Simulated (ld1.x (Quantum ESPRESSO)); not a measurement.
# How the scale of all radii shapes an ultrasoft potential for Mg, part 2 of 2

One potential is built and tested. Then the scale of all radii is changed, to learn what it costs or gains.

ld1.x (Quantum ESPRESSO) 7.5; first potential PBE, scalar-relativistic. The steps go on from the part before.

### 5 Plane-wave convergence, by spherical Bessel functions

This step uses the generator's waves and projectors in a separate script. Basis: spherical Bessel functions vanishing at 20 bohr, q² up to the cutoff; potential fixed at the reference.

All-electron valence levels (Ry): 2s -6.5351, 3s -0.8363, 2p -4.0921, 3p -0.5180. The lowest levels of each channel (Ry) by cutoff; the last column sums, over occupied levels, occupation times the distance from the level at 400 Ry. A positive value at high cutoff is not a bound level.

| cutoff (Ry) | s #1 | s #2 | p #1 | p #2 | d #1 | f #1 | Σ f·Δε (mRy) |
| --- | --- | --- | --- | --- | --- | --- | --- |
| 8 | -5.8901 | -0.7069 | -3.2606 | -0.4024 | -0.2063 | -0.0565 | 6408.4 |
| 15 | -6.3845 | -0.7619 | -3.9420 | -0.4444 | -0.2076 | -0.0565 | 1276.4 |
| 25 | -6.5164 | -0.7918 | -4.0741 | -0.4604 | -0.2082 | -0.0565 | 190.1 |
| 45 | -6.5347 | -0.8260 | -4.0917 | -0.4903 | -0.2083 | -0.0565 | 13.9 |
| 50 | -6.5347 | -0.8321 | -4.0917 | -0.5003 | -0.2083 | -0.0565 | 7.6 |
| 60 | -6.5349 | -0.8355 | -4.0919 | -0.5144 | -0.2083 | -0.0565 | 2.6 |
| 70 | -6.5351 | -0.8361 | -4.0920 | -0.5171 | -0.2083 | -0.0565 | 0.8 |
| 90 | -6.5351 | -0.8361 | -4.0921 | -0.5175 | -0.2083 | -0.0565 | 0.5 |
| 400 | -6.5351 | -0.8363 | -4.0921 | -0.5180 | -0.2083 | -0.0565 | 0.0 |

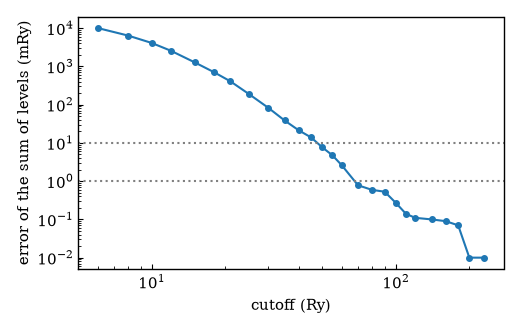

Occupation-weighted error of the valence levels against the cutoff; the dotted lines mark 10 and 1 mRy.

The sum stays within 10 mRy from 50 Ry and within 1 mRy from 70 Ry. The sum leaves out empty levels, which can need more. Ghost test: no level below the all-electron spectrum of its channel (s, p, d, f tested).

### 6 Changed: scale of all radii = 0.77

Input file Mg.in:

```
 &input
   title='Mg', zed=12., rel=1, dft='PBE', iswitch=3,
   config='[Ne] 3s1 3p0 3d-2',
   nld=3, rlderiv=1.35, eminld=-9.0, emaxld=5.0, deld=0.04
 /
 &inputp
   pseudotype=3, tm=.true., lloc=-2, rcloc=0.84,
   nlcc=.true., rcore=0.95,
   which_augfun='PSQ', rmatch_augfun=0.54,
   file_pseudopw='Mg.UPF', file_wfcaegen='ae.wfc', file_wfcncgen='nc.wfc', file_beta='beta', file_chi='chi', file_wfcusgen='us.wfc'
 /
6
2S  1  0   2.00   0.00  0.74  0.96  0.0
3S  2  0   1.00   0.00  0.74  0.96  0.0
2P  2  1   6.00   0.00  0.96  1.12  0.0
3P  3  1   0.00   0.00  0.96  1.12  0.0
3D  3  2  -2.00   0.25  1.00  1.24  0.0
3D  3  2  -2.00   0.55  1.00  1.24  0.0
 &test
   configts(1)='2s2 2p6 3s1 3p0'
 /
```

Run with:

```console
ld1.x < Mg.in > Mg.out
```

Output in Mg.out (without the banner and most projector matrices):

```text
     Program LD1 v.7.5
     [... all-electron run as in step 2 ...]


     --------------------- Generating US pseudopotential ---------------------

      Generating local potential from pseudized AE potential:
      Matching radius rcloc =   0.8400
      Enforcing V''(0)=0 (lloc=-2)

      Local pseudo, rcloc= 0.831 Estimated cut-off energy=    44.33 Ry

      Computing core charge for nlcc:

       r > 0.95 : true rho core
       r < 0.95 : rho core = a sin(br)/r    a=   0.00  b=   3.11

      Integrated core pseudo-charge :   0.00
      Wfc-us  2S rcutus= 0.966  Estimated cut-off energy=    53.94 Ry
      Wfc-us  3S rcutus= 0.966  Estimated cut-off energy=    97.63 Ry
      Wfc-us  2P rcutus= 1.122  Estimated cut-off energy=    64.67 Ry
      Wfc-us  3P rcutus= 1.122  Estimated cut-off energy=   120.29 Ry
      Wfc-us  3D rcutus= 1.240  Estimated cut-off energy=    67.58 Ry
      Wfc-us  3D rcutus= 1.240  Estimated cut-off energy=    67.90 Ry

     Q pseudized with Bessel functions
     Expected ecutrho=    1523.2039 due to l1=  1   l2=  2

     ------------------- End of pseudopotential generation -------------------

     [... all-electron run as in step 2 ...]


     Computing logarithmic derivative in   1.34496
     Computing logarithmic derivative in   1.34496
     Computing the partial wave expansion
     R is outside the sphere for l=    0 j= 0.00
     R is outside the sphere for l=    0 j= 0.00
     R is outside the sphere for l=    1 j= 0.00
     R is outside the sphere for l=    1 j= 0.00
     R is outside the sphere for l=    2 j= 0.00
     R is outside the sphere for l=    2 j= 0.00

     ---------------------- Testing the pseudopotential ----------------------

     Mg
     scalar relativistic calculation

     atomic number is 12.00   valence charge is 10.00
     dft =PBE   lsd =0 sic =0 latt =0  beta=0.20 tr2=1.0E-14
     mesh =1129 r(mesh) = 100.99726 xmin = -7.00 dx = 0.01250

     n l     nl             e AE (Ry)        e PS (Ry)    De AE-PS (Ry)
     1 0     2S   1( 2.00)       -6.53511       -6.53507       -0.00004
     2 1     2P   1( 6.00)       -4.09209       -4.09205       -0.00004
     2 0     3S   1( 1.00)       -0.83627       -0.83625       -0.00002
     3 1     3P   1( 0.00)       -0.51801       -0.51800       -0.00001

     eps = 1.0E-14  iter =  4

     Etot =    -399.975562 Ry,    -199.987781 Ha,   -5441.944747 eV
     Etotps =  -125.952800 Ry,     -62.976400 Ha,   -1713.675148 eV

     Ekin =      41.098081 Ry,      20.549041 Ha,     559.167879 eV
     Encl =    -246.490660 Ry,    -123.245330 Ha,   -3353.676274 eV
     Ehrt =      92.435581 Ry,      46.217790 Ha,    1257.650146 eV
     Ecxc =     -16.552694 Ry,      -8.276347 Ha,    -225.210876 eV
     (Ecc =      -0.000001 Ry,      -0.000000 Ha,      -0.000012 eV)
     Epseu=       3.556892 Ry,       1.778446 Ha,      48.393976 eV

     ---------------------- End of pseudopotential test ----------------------
```

It took 2.1 s on 1 thread, shared host. (Generation and the later configuration tests together.)

The test run was repeated on this file; only its results are given.

The tests as a table, with energies relative to 2s2 2p6 3s1 3p0.

```tsv
valence configuration	charge	ΔE all-electron (eV)	error AE − PS (meV)
2s2 2p6 3s2 3p0	0	-7.960	0.0
2s2 2p6 3s0 3p0	+2	15.026	0.0
2s2 2p6 3s1.5 3p0	+0.5	-4.816	0.0
2s2 2p6 3s0 3p1	+1	4.368	0.0
2s2 2p6 3s0 3p2	0	-0.777	-0.1
2s2 2p5 3s2 3p0	+1	50.582	-45
2s2 2p6 3s1 3p1	0	-4.469	0.0
```

With this change the loose cutoff goes from 50 Ry to 70 Ry, the largest error in the tests that it solved is -45 meV (2s2 2p5 3s2 3p0) and there is no bound ghost.

### 7 Now with scale of all radii = 1.4

Input file Mg.in:

```
 &input
   title='Mg', zed=12., rel=1, dft='PBE', iswitch=3,
   config='[Ne] 3s1 3p0 3d-2',
   nld=3, rlderiv=2.45, eminld=-9.0, emaxld=5.0, deld=0.04
 /
 &inputp
   pseudotype=3, tm=.true., lloc=-2, rcloc=1.54,
   nlcc=.true., rcore=0.95,
   which_augfun='PSQ', rmatch_augfun=0.98,
   file_pseudopw='Mg.UPF', file_wfcaegen='ae.wfc', file_wfcncgen='nc.wfc', file_beta='beta', file_chi='chi', file_wfcusgen='us.wfc'
 /
6
2S  1  0   2.00   0.00  1.34  1.76  0.0
3S  2  0   1.00   0.00  1.34  1.76  0.0
2P  2  1   6.00   0.00  1.76  2.04  0.0
3P  3  1   0.00   0.00  1.76  2.04  0.0
3D  3  2  -2.00   0.25  1.82  2.24  0.0
3D  3  2  -2.00   0.55  1.82  2.24  0.0
 &test
   configts(1)='2s2 2p6 3s1 3p0'
 /
```

Run with:

```console
ld1.x < Mg.in > Mg.out
```

What the program wrote to Mg.out (without the banner and most projector matrices):

```text
     Program LD1 v.7.5
     [... all-electron run as in step 2 ...]


     --------------------- Generating US pseudopotential ---------------------

      Generating local potential from pseudized AE potential:
      Matching radius rcloc =   1.5400
      Enforcing V''(0)=0 (lloc=-2)

      Local pseudo, rcloc= 1.553 Estimated cut-off energy=    12.32 Ry

      Computing core charge for nlcc:

       r > 0.95 : true rho core
       r < 0.95 : rho core = a sin(br)/r    a=   0.00  b=   3.11

      Integrated core pseudo-charge :   0.00
      Wfc-us  2S rcutus= 1.760  Estimated cut-off energy=    18.39 Ry
      Wfc-us  3S rcutus= 1.760  Estimated cut-off energy=    38.56 Ry
      Wfc-us  2P rcutus= 2.044  Estimated cut-off energy=    21.04 Ry
      Wfc-us  3P rcutus= 2.044  Estimated cut-off energy=    16.84 Ry
      Wfc-us  3D rcutus= 2.259  Estimated cut-off energy=    21.09 Ry
      Wfc-us  3D rcutus= 2.259  Estimated cut-off energy=    21.55 Ry

     Q pseudized with Bessel functions
     Expected ecutrho=     368.8898 due to l1=  2   l2=  2

     ------------------- End of pseudopotential generation -------------------

     [... all-electron run as in step 2 ...]


     Computing logarithmic derivative in   2.45067

       Warning: n=3, l=1 expected 1 nodes, found 0
       Setting wfc to zero for this iteration
       (This warning will only be printed once per wavefunction)

       Zero norm: self consistency problem; state:  4 (l=  1, j=0.0)
     Computing logarithmic derivative in   2.45067
     Computing the partial wave expansion
     R is outside the sphere for l=    0 j= 0.00
     R is outside the sphere for l=    0 j= 0.00
     R is outside the sphere for l=    1 j= 0.00
     R is outside the sphere for l=    1 j= 0.00
     R is outside the sphere for l=    2 j= 0.00
     R is outside the sphere for l=    2 j= 0.00

     ---------------------- Testing the pseudopotential ----------------------

     Mg
     scalar relativistic calculation

     atomic number is 12.00   valence charge is 10.00
     dft =PBE   lsd =0 sic =0 latt =0  beta=0.20 tr2=1.0E-14
     mesh =1129 r(mesh) = 100.99726 xmin = -7.00 dx = 0.01250

     n l     nl             e AE (Ry)        e PS (Ry)    De AE-PS (Ry)
     1 0     2S   1( 2.00)       -6.53511       -6.53508       -0.00003
     2 1     2P   1( 6.00)       -4.09209       -4.09206       -0.00003
     2 0     3S   1( 1.00)       -0.83627       -0.83626       -0.00001
     3 1     3P   1( 0.00)       -0.51801       -0.51801        0.00000

     eps = 8.9E-16  iter =  4

     Etot =    -399.975562 Ry,    -199.987781 Ha,   -5441.944747 eV
     Etotps =  -126.544492 Ry,     -63.272246 Ha,   -1721.725526 eV

     Ekin =      10.050471 Ry,       5.025235 Ha,     136.743618 eV
     Encl =    -201.246433 Ry,    -100.623217 Ha,   -2738.097213 eV
     Ehrt =      93.059524 Ry,      46.529762 Ha,    1266.139321 eV
     Ecxc =     -16.631519 Ry,      -8.315759 Ha,    -226.283338 eV
     (Ecc =      -0.000001 Ry,      -0.000000 Ha,      -0.000012 eV)
     Epseu=     -11.776534 Ry,      -5.888267 Ha,    -160.227914 eV

     ---------------------- End of pseudopotential test ----------------------
```

Wall time 0.68 s (1 thread, shared host). This counts the later configuration tests of the new file too.

The new file went through the configuration test as well (its log is not shown).

7 tests gave no usable energy difference (2s2 2p6 3s2 3p0; 2s2 2p6 3s0 3p0; 2s2 2p6 3s1.5 3p0; 2s2 2p6 3s0 3p1; others); the test run stopped with "negative rho".

Against the first potential, the loose cutoff goes from 50 Ry to 30 Ry and there is no bound ghost.

### 8 Comparison

This closing draws on all 2 parts.

Cutoffs, loose and tight: the cutoffs (Ry, on a coarse ladder) from which the occupation-weighted sum of valence levels, in a spherical-Bessel basis at the reference potential, stays within 10 and 1 mRy of its value at 400 Ry; empty and scattering waves don't count. The number of plane waves in a given cell goes as the cutoff to the power 3/2; it is given for the loose cutoff, relative to the first potential. Test errors are all-electron less pseudo. The phase difference is the largest within 1 Ry of zero, over the channels with partial waves. The table holds 6 more runs of the series, not printed above.

| scale of all radii | outcome | cutoff, loose | cutoff, tight | plane waves, relative | bound ghosts | largest test error (meV) | phase difference near zero (rad) | lowest overlap eigenvalue (Bessel basis) |
| --- | --- | --- | --- | --- | --- | --- | --- | --- |
| 0.77 | generated | 70 Ry | 110 Ry | 1.66 | none | -45 | 0.000 | 0.298 |
| 0.85 | generated | 55 Ry | 90 Ry | 1.15 | none | +463 | 0.000 | 0.167 |
| 0.95 | generated | 50 Ry | 80 Ry | 1.00 | none | -0.3 (2 tests unsolved) | 0.001 | 0.123 |
| 1 (first) | generated | 50 Ry | 70 Ry | 1.00 | none | -0.5 (4 tests unsolved) | 0.001 | 0.113 |
| 1 | generated | 50 Ry | 70 Ry | 1.00 | none | -0.4 (4 tests unsolved) | 0.001 | 0.111 |
| 1.13 | generated | 45 Ry | 55 Ry | 0.85 | none | -1.8 (6 tests unsolved) | 0.019 | 0.109 |
| 1.19 | generated | 40 Ry | 50 Ry | 0.72 | none | none usable | 0.021 | 0.108 |
| 1.31 | generated | 35 Ry | 50 Ry | 0.59 | none | none usable | 0.022 | 0.115 |
| 1.4 | generated | 30 Ry | 45 Ry | 0.46 | none | none usable | 0.019 | 0.124 |

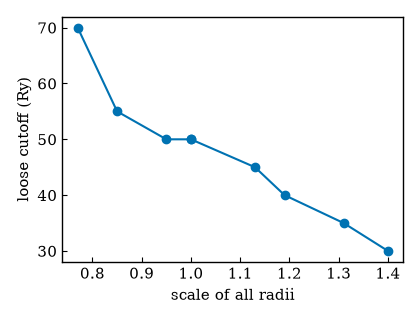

The series at a glance.

As the scale of all radii grows from 0.77 to 1.4, the loose cutoff falls from 70 Ry to 30 Ry. The largest test error is 45 meV at 0.77 and 463 meV at 0.85. Runs with unsolved tests are left out of that trend.

The first potential by itself. By total energies transferability is very good where solved: the largest error is 0.5 meV on 0.8 eV, for 2s2 2p6 3s0 3p2. Of the tests 4 gave no usable energy difference, which is a warning in itself. The potential is of middling hardness: the looser tolerance needs 50 Ry. The slowest occupied level is 3s: taken alone it needs 60 Ry to come within 1 mRy, against 40 Ry for 2s.
